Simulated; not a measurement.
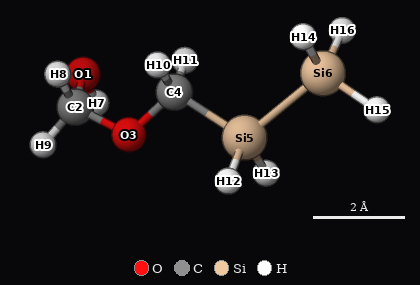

**Figure 1.** The starting structure (ball-and-stick view, seen at a tilt; atoms are numbered from 1 in the order of the input).

**C$_{2}$H$_{10}$O$_{2}$Si$_{2}$: nudged elastic band**

The run: nudged elastic band of C$_{2}$H$_{10}$O$_{2}$Si$_{2}$, SMILES OCOC[SiH2][SiH3]. Method and program: RKS B3LYP/6-31G*.

One setting was made poor on purpose. It belongs to a series of runs on one base structure; here: band between the two ends. Figures and captions count atoms from 1; the log counts them from 0 in places.

### Input file
```yaml
crystal:
  periodic: [false, false, false]
  atoms:
    - { symbol: O, position_ang: [0.265363, -2.99451, -1.151762] }
    - { symbol: C, position_ang: [1.383352, -2.184027, -0.886454] }
    - { symbol: O, position_ang: [1.101343, -0.806203, -0.926381] }
    - { symbol: C, position_ang: [0.217105, -0.368465, 0.11188] }
    - { symbol: Si, position_ang: [-0.123676, 1.487474, -0.168406] }
    - { symbol: Si, position_ang: [-1.541831, 2.358583, 1.497477] }
    - { symbol: H, position_ang: [-0.026618, -2.792424, -2.055962] }
    - { symbol: H, position_ang: [1.730107, -2.488366, 0.110232] }
    - { symbol: H, position_ang: [2.182868, -2.328767, -1.624246] }
    - { symbol: H, position_ang: [0.67804, -0.535628, 1.100023] }
    - { symbol: H, position_ang: [-0.716716, -0.947035, 0.091456] }
    - { symbol: H, position_ang: [1.166841, 2.230978, -0.162462] }
    - { symbol: H, position_ang: [-0.754975, 1.670433, -1.50546] }
    - { symbol: H, position_ang: [-0.944613, 2.193119, 2.852987] }
    - { symbol: H, position_ang: [-1.775795, 3.812068, 1.269496] }
    - { symbol: H, position_ang: [-2.863595, 1.670171, 1.491783] }
basis:
  gaussian: { orbitals: "6-31G*" }
hamiltonian:
  xc: b3lyp
neb:
  order_check: false
  images: 7
  f_tol: 0.03
  max_iterations: 43
  initial_path: linear
  final_atoms:
    - { symbol: O, position_ang: [1.27117174, -2.84285129, -0.12716996] }
    - { symbol: C, position_ang: [1.45647901, -1.7316744, -0.97080643] }
    - { symbol: O, position_ang: [0.24797396, -1.16942852, -1.42099114] }
    - { symbol: C, position_ang: [-0.53914319, -0.56437107, -0.37796908] }
    - { symbol: Si, position_ang: [-0.12769464, 1.29935939, -0.18573143] }
    - { symbol: Si, position_ang: [-1.30929946, 2.29431762, 1.59202369] }
    - { symbol: H, position_ang: [0.78857941, -3.51226264, -0.63968709] }
    - { symbol: H, position_ang: [2.04513486, -1.0193021, -0.37944616] }
    - { symbol: H, position_ang: [1.99937204, -1.99413003, -1.88712187] }
    - { symbol: H, position_ang: [-0.41785742, -1.12202096, 0.55918667] }
    - { symbol: H, position_ang: [-1.5868265, -0.67458014, -0.68010403] }
    - { symbol: H, position_ang: [1.33640139, 1.46372878, 0.04513621] }
    - { symbol: H, position_ang: [-0.45824467, 1.99505215, -1.46096419] }
    - { symbol: H, position_ang: [-0.97021361, 1.64202732, 2.88845085] }
    - { symbol: H, position_ang: [-0.97768458, 3.74264845, 1.70046026] }
    - { symbol: H, position_ang: [-2.78094836, 2.17088842, 1.38893471] }
```

Run on 2 threads of Arm Neoverse V2, 24 GiB of memory available, shared host.

Run as:
```bash
dft run input.yaml --threads 2 --pin off --max-ram 3072MiB --backend cpu --events-out ev --progress --plain --runs-dir out
```

### What the program printed
```
Engine: dft, aarch64-unknown-linux-gnu
Functional definition: B3LYP
  parameter a0 = 0.2
  parameter ax = 0.72
  parameter ac = 0.81
  exchange = (1 - a0 - ax)*slater_x + ax*b88_x + a0*exact_x
  correlation = (1 - ac)*vwn_rpa_c + ac*lyp_c
1299 factors; integrals over basis functions are off by at most 7.2e-4 eV
mean field evaluation 1: about -22080.1452 eV, gradient 5.3e1 eV
mean field evaluation 2: about -22076.4659 eV, gradient 7.0e1 eV
mean field evaluation 4: about -22085.6041 eV, gradient 2.7e0 eV
mean field evaluation 8: about -22085.6417 eV, gradient 4.7e-2 eV
mean field -22085.64170406 eV, -811.6323624386 hartree, gradient 3.3e-5 eV, S^2 0.000000; 0 other end points of the search recorded, 0 dependent functions left out
the calculation of the forces begins
reference -22085.64200385 eV, -811.6323734557 hartree; 33, 33 occupied and 85, 85 virtual orbitals, 1299 factors
1299 factors; integrals over basis functions are off by at most 7.7e-4 eV
mean field evaluation 16: about -22080.1822 eV, gradient 5.2e1 eV
mean field -22085.59911813 eV, -811.6307974345 hartree, gradient 3.8e-5 eV, S^2 0.000000; 0 other end points of the search recorded, 0 dependent functions left out
[... from here on the field's lines of each further geometry are left out, up to the last ...]
NEB iter   1: max|band force component| = 1.105e1 eV/Å  barrier→ = 3.6397 eV  barrier← = 3.5971 eV  Δτ_max = 0.1977 Å  (226 SCF iters)
NEB iter   2: max|band force component| = 3.098e0 eV/Å  barrier→ = 0.4137 eV  barrier← = 0.3711 eV  Δτ_max = 0.0636 Å  (201 SCF iters)
NEB iter   3: max|band force component| = 1.192e0 eV/Å  barrier→ = 0.1141 eV  barrier← = 0.0715 eV  Δτ_max = 0.0564 Å  (194 SCF iters)
NEB iter   4: max|band force component| = 2.592e-1 eV/Å  barrier→ = 0.0719 eV  barrier← = 0.0293 eV  CI = image 5  Δτ_max = 0.0385 Å  (205 SCF iters)
NEB iter   5: max|band force component| = 7.885e-2 eV/Å  barrier→ = 0.0657 eV  barrier← = 0.0231 eV  CI = image 5  Δτ_max = 0.0113 Å  (195 SCF iters)
NEB iter   6: max|band force component| = 5.080e-2 eV/Å  barrier→ = 0.0651 eV  barrier← = 0.0225 eV  CI = image 5  Δτ_max = 0.0097 Å  (163 SCF iters)
the calculation of the forces begins
reference -22085.59369148 eV, -811.6305980088 hartree; 33, 33 occupied and 85, 85 virtual orbitals, 1299 factors
1299 factors; integrals over basis functions are off by at most 7.3e-4 eV
mean field evaluation 512: about -22080.0928 eV, gradient 5.3e1 eV
mean field -22085.57670838 eV, -811.6299738916 hartree, gradient 1.6e-5 eV, S^2 0.000000; 1 other end points of the search recorded, 0 dependent functions left out
the calculation of the forces begins
reference -22085.57700309 eV, -811.6299847217 hartree; 33, 33 occupied and 85, 85 virtual orbitals, 1299 factors
NEB iter   7: max|band force component| = 1.613e-2 eV/Å  barrier→ = 0.0650 eV  barrier← = 0.0224 eV  CI = image 5  Δτ_max = 0.0000 Å  (351 SCF iters)
```

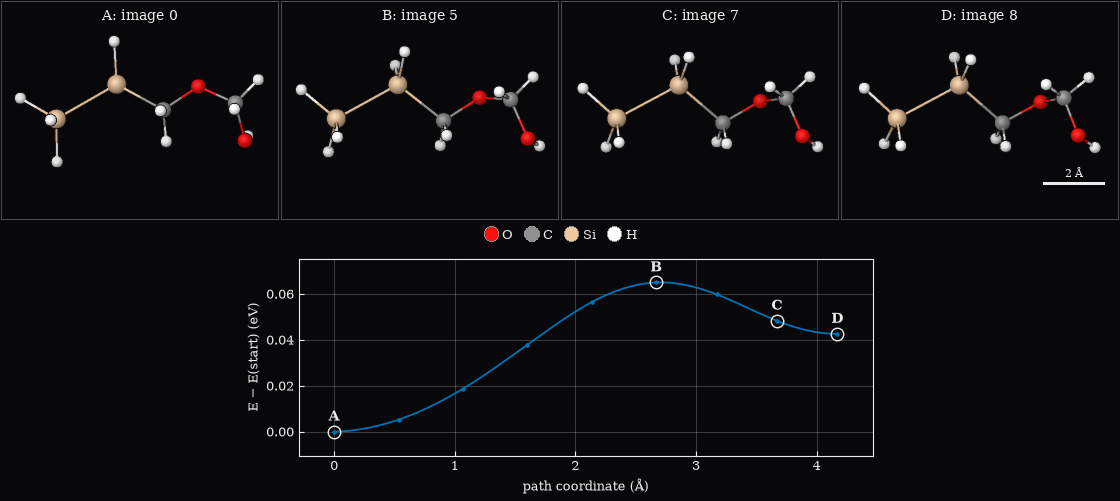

**Figure 2.** Images of the last band (counted from 0; ball-and-stick, seen on its broad side) above the energy along the path; the line is a cubic interpolation that uses the forces. The highest image is number 5, 0.065 eV above the start and 0.022 eV above the end (the climbing image); the end lies 0.043 eV above the start. The path is 4.17 Å long. The band converged in 7 iterations.

```
Total energy: -22085.57700309 eV, -811.6299847217 hartree
Atom 0 at     1.261033    -3.025093    -0.414407 Å, force     0.000306    -0.008934     0.009010 eV/Å
Atom 1 at     1.657115    -1.779649    -0.931318 Å, force    -0.007624     0.013521    -0.011462 eV/Å
Atom 2 at     0.578071    -0.954270    -1.294041 Å, force     0.009985    -0.004535    -0.001303 eV/Å
Atom 3 at    -0.239672    -0.517169    -0.192510 Å, force    -0.003863     0.002619     0.003142 eV/Å
Atom 4 at    -0.296740     1.394896    -0.205287 Å, force    -0.000076    -0.002595     0.001466 eV/Å
Atom 5 at    -1.633198     2.257247     1.532844 Å, force    -0.000510    -0.001200    -0.000254 eV/Å
Atom 6 at     0.757700    -3.478348    -1.110638 Å, force    -0.001813     0.002600    -0.003971 eV/Å
Atom 7 at     2.266584    -1.323088    -0.140333 Å, force     0.001608    -0.000947     0.000669 eV/Å
Atom 8 at     2.250675    -1.879029    -1.848979 Å, force     0.000094    -0.002182    -0.000338 eV/Å
Atom 9 at     0.153958    -0.896786     0.759163 Å, force     0.002024     0.000800     0.000875 eV/Å
Atom 10 at    -1.244849    -0.944358    -0.303399 Å, force    -0.000055    -0.001332     0.001655 eV/Å
Atom 11 at     1.095191     1.910358    -0.066586 Å, force    -0.000381     0.001555     0.001731 eV/Å
Atom 12 at    -0.825492     1.856953    -1.518730 Å, force     0.001066    -0.001595    -0.001652 eV/Å
Atom 13 at    -1.104727     1.845749     2.864359 Å, force    -0.001607     0.001346     0.002506 eV/Å
Atom 14 at    -1.662621     3.745864     1.487240 Å, force     0.000828     0.000973    -0.000865 eV/Å
Atom 15 at    -3.035827     1.764122     1.426824 Å, force     0.000021    -0.000095    -0.001208 eV/Å
Dipole moment:    -0.022152    -0.141538    -0.084636 e Å
this run last wrote the band of iteration 7 to [file]
```

### The last band as extended XYZ (Å, eV, eV/Å)
```
16
Properties=species:S:1:pos:R:3:forces:R:3 image=0 energy=-22085.64170
O     0.2654   -2.9945   -1.1518   -0.0007   0.0027  -0.0048
C     1.3834   -2.1840   -0.8865    0.0012  -0.0083  -0.0025
O     1.1013   -0.8062   -0.9264   -0.0022   0.0023   0.0052
C     0.2171   -0.3685    0.1119    0.0036   0.0005  -0.0042
Si   -0.1237    1.4875   -0.1684    0.0009   0.0010   0.0014
Si   -1.5418    2.3586    1.4975    0.0006   0.0001  -0.0046
H    -0.0266   -2.7924   -2.0560    0.0007  -0.0009   0.0040
H     1.7301   -2.4884    0.1102   -0.0004   0.0010  -0.0002
H     2.1829   -2.3288   -1.6242    0.0000   0.0012   0.0010
H     0.6780   -0.5356    1.1000   -0.0017  -0.0006   0.0008
H    -0.7167   -0.9470    0.0915    0.0003   0.0013   0.0015
H     1.1668    2.2310   -0.1625   -0.0001   0.0004  -0.0010
H    -0.7550    1.6704   -1.5055   -0.0008   0.0008   0.0013
H    -0.9446    2.1931    2.8530   -0.0003   0.0006  -0.0015
H    -1.7758    3.8121    1.2695   -0.0009  -0.0030   0.0016
H    -2.8636    1.6702    1.4918   -0.0002   0.0010   0.0021
16
Properties=species:S:1:pos:R:3:forces:R:3 image=1 energy=-22085.63647
O     0.4320   -3.0805   -1.0049    0.0016   0.0058   0.0008
C     1.4559   -2.1245   -0.8871   -0.0141  -0.0017  -0.0045
O     1.0090   -0.7966   -1.0134    0.0049  -0.0019   0.0023
C     0.1270   -0.3783    0.0339    0.0046   0.0042   0.0002
Si   -0.1648    1.4955   -0.1790    0.0009   0.0010   0.0012
Si   -1.5667    2.3464    1.5109   -0.0010  -0.0005  -0.0016
H     0.0710   -3.0067   -1.9033   -0.0072   0.0052  -0.0098
H     1.8980   -2.2968    0.1032    0.0026  -0.0078   0.0075
H     2.2198   -2.2382   -1.6668    0.0054  -0.0022   0.0002
H     0.5804   -0.5829    1.0184    0.0061   0.0036   0.0043
H    -0.8158   -0.9414   -0.0025    0.0027  -0.0027   0.0047
H     1.1486    2.1960   -0.1281   -0.0016   0.0044  -0.0027
H    -0.7749    1.7556   -1.5128   -0.0017  -0.0051  -0.0013
H    -0.9852    2.1025    2.8613   -0.0006  -0.0003   0.0002
H    -1.7431    3.8160    1.3432   -0.0023   0.0002  -0.0003
H    -2.9142    1.7112    1.4711   -0.0003  -0.0021  -0.0014
16
Properties=species:S:1:pos:R:3:forces:R:3 image=3 energy=-22085.60382
O     0.8298   -3.1371   -0.6956   -0.0094   0.0010  -0.0044
C     1.5792   -1.9677   -0.9069   -0.0074   0.0036  -0.0046
O     0.7974   -0.8298   -1.1751    0.0141  -0.0059   0.0031
C    -0.0579   -0.4295   -0.0956    0.0050   0.0044   0.0051
Si   -0.2445    1.4688   -0.1953   -0.0022   0.0025  -0.0007
Si   -1.6127    2.3109    1.5267   -0.0013  -0.0011  -0.0006
H     0.3596   -3.3346   -1.5219   -0.0088   0.0079  -0.0128
H     2.1645   -1.8328    0.0126    0.0007  -0.0158   0.0047
H     2.2507   -2.0534   -1.7708    0.0026  -0.0054   0.0020
H     0.3866   -0.7090    0.8721    0.0138   0.0099   0.0068
H    -1.0257   -0.9464   -0.1548    0.0095  -0.0052   0.0100
H     1.1122    2.0743   -0.0823   -0.0039   0.0106  -0.0026
H    -0.8093    1.8492   -1.5198   -0.0038  -0.0057  -0.0038
H    -1.0612    1.9530    2.8644   -0.0031   0.0003   0.0014
H    -1.6946    3.7960    1.4445   -0.0035   0.0012  -0.0008
H    -2.9969    1.7655    1.4420   -0.0023  -0.0023  -0.0027
16
Properties=species:S:1:pos:R:3:forces:R:3 image=4 energy=-22085.58525
O     1.0465   -3.1018   -0.5495   -0.0081  -0.0079   0.0008
C     1.6248   -1.8759   -0.9188   -0.0031   0.0127  -0.0074
O     0.6862   -0.8799   -1.2416    0.0123  -0.0074  -0.0011
C    -0.1514   -0.4696   -0.1484    0.0004   0.0050   0.0082
Si   -0.2757    1.4369   -0.2015   -0.0026   0.0015  -0.0007
Si   -1.6263    2.2868    1.5311   -0.0009  -0.0009   0.0005
H     0.5503   -3.4312   -1.3165   -0.0082   0.0048  -0.0115
H     2.2379   -1.5783   -0.0577    0.0028  -0.0132   0.0040
H     2.2541   -1.9640   -1.8137    0.0020  -0.0048   0.0014
H     0.2741   -0.7963    0.8110    0.0111   0.0083   0.0041
H    -1.1371   -0.9477   -0.2293    0.0078  -0.0047   0.0071
H     1.1000    1.9950   -0.0725   -0.0030   0.0080  -0.0006
H    -0.8214    1.8618   -1.5203   -0.0024  -0.0028  -0.0034
H    -1.0849    1.8970    2.8641   -0.0033   0.0009   0.0017
H    -1.6790    3.7743    1.4719   -0.0022   0.0013  -0.0010
H    -3.0210    1.7702    1.4360   -0.0025  -0.0010  -0.0019
16
Properties=species:S:1:pos:R:3:forces:R:3 image=5 energy=-22085.57671
O     1.2610   -3.0251   -0.4144    0.0003  -0.0089   0.0090
C     1.6571   -1.7796   -0.9313   -0.0076   0.0135  -0.0115
O     0.5781   -0.9543   -1.2940    0.0100  -0.0045  -0.0013
C    -0.2397   -0.5172   -0.1925   -0.0039   0.0026   0.0031
Si   -0.2967    1.3949   -0.2053   -0.0001  -0.0026   0.0015
Si   -1.6332    2.2572    1.5328   -0.0005  -0.0012  -0.0003
H     0.7577   -3.4783   -1.1106   -0.0018   0.0026  -0.0040
H     2.2666   -1.3231   -0.1403    0.0016  -0.0009   0.0007
H     2.2507   -1.8790   -1.8490    0.0001  -0.0022  -0.0003
H     0.1540   -0.8968    0.7592    0.0020   0.0008   0.0009
H    -1.2448   -0.9444   -0.3034   -0.0001  -0.0013   0.0017
H     1.0952    1.9104   -0.0666   -0.0004   0.0016   0.0017
H    -0.8255    1.8570   -1.5187    0.0011  -0.0016  -0.0017
H    -1.1047    1.8457    2.8644   -0.0016   0.0013   0.0025
H    -1.6626    3.7459    1.4872    0.0008   0.0010  -0.0009
H    -3.0358    1.7641    1.4268    0.0000  -0.0001  -0.0012
16
Properties=species:S:1:pos:R:3:forces:R:3 image=7 energy=-22085.59340
O     1.6033   -2.7671   -0.1705    0.0063   0.0150   0.0022
C     1.6874   -1.5952   -0.9452   -0.0145  -0.0077   0.0027
O     0.4312   -1.1131   -1.3550    0.0012  -0.0071   0.0008
C    -0.3880   -0.6185   -0.2776   -0.0038   0.0008  -0.0066
Si   -0.3286    1.2960   -0.2211    0.0009  -0.0044   0.0041
Si   -1.6299    2.1779    1.5338    0.0022  -0.0012  -0.0002
H     1.1624   -3.4374   -0.7184    0.0028  -0.0033   0.0047
H     2.2188   -0.8724   -0.3133    0.0028   0.0124  -0.0019
H     2.2424   -1.7549   -1.8778    0.0028   0.0033  -0.0049
H    -0.0901   -1.0806    0.6715   -0.0062  -0.0043   0.0000
H    -1.4137   -0.9494   -0.4786   -0.0063   0.0006  -0.0048
H     1.0868    1.7406   -0.0682    0.0025  -0.0052   0.0030
H    -0.8276    1.8237   -1.5217    0.0040   0.0009  -0.0005
H    -1.1236    1.7214    2.8589    0.0012   0.0001   0.0021
H    -1.6044    3.6671    1.5155    0.0030   0.0001  -0.0007
H    -3.0494    1.7394    1.4118    0.0011   0.0000   0.0001
16
Properties=species:S:1:pos:R:3:forces:R:3 image=8 energy=-22085.59912
O     1.7244   -2.5955   -0.0459    0.0012   0.0012  -0.0030
C     1.6927   -1.5157   -0.9480    0.0016  -0.0016   0.0113
O     0.3928   -1.1863   -1.3735   -0.0063   0.0034  -0.0038
C    -0.4495   -0.6652   -0.3283    0.0013  -0.0042   0.0030
Si   -0.3501    1.2485   -0.2414    0.0014  -0.0005  -0.0014
Si   -1.6221    2.1274    1.5351   -0.0027   0.0009   0.0024
H     1.3440   -3.3621   -0.5058   -0.0005  -0.0020   0.0007
H     2.1730   -0.6851   -0.4159    0.0013   0.0015  -0.0014
H     2.2413   -1.7331   -1.8727    0.0012  -0.0003  -0.0035
H    -0.2055   -1.1442    0.6282   -0.0013   0.0016  -0.0029
H    -1.4733   -0.9635   -0.5811    0.0005   0.0013   0.0001
H     1.0726    1.6653   -0.0797    0.0010  -0.0003   0.0010
H    -0.8347    1.8107   -1.5332   -0.0007   0.0006   0.0001
H    -1.1357    1.6105    2.8456   -0.0010   0.0019  -0.0025
H    -1.5345    3.6144    1.5613    0.0000  -0.0036  -0.0011
H    -3.0582    1.7512    1.3994    0.0030   0.0002   0.0010
```

### Results in brief

```json
{"quantity": "outcome", "value": "converged"}
{"quantity": "highest image above the start", "value": "0.065 eV"}
{"quantity": "highest image above the end", "value": "0.022 eV"}
{"quantity": "wall time", "value": "4 min (CPU time 7.9 min)"}
{"quantity": "peak memory", "value": "0.3 GiB"}
```

### Notes

A deliberately poor setting: straight start. Whether the highest image is a saddle point, and of what order, was not checked.
